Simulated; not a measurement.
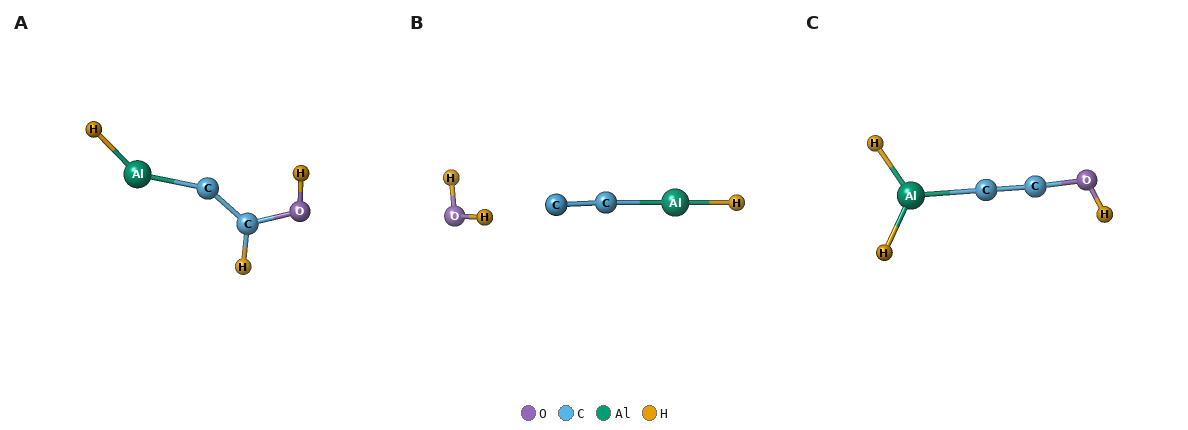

3 stationary structures of one formula. Geometries: PBE-D4/def2-SVP. Electronic energies: PBE-D4/def2-SVP, without zero-point energy. No frequency run is at hand to confirm each as a minimum. Each is one conformer, not always the lowest.

Rank them by energy, lowest first.

C is lowest; A lies 0.619 eV above it (Cs), B lies 2.625 eV above it (C1).

Cost: 3 timed runs behind this (inputs of 7 atoms) needed 8.5 to 36 s of wall time each, on 2 threads of Arm Neoverse V1. The hosts were shared, so the times are rough. The program was a development build.
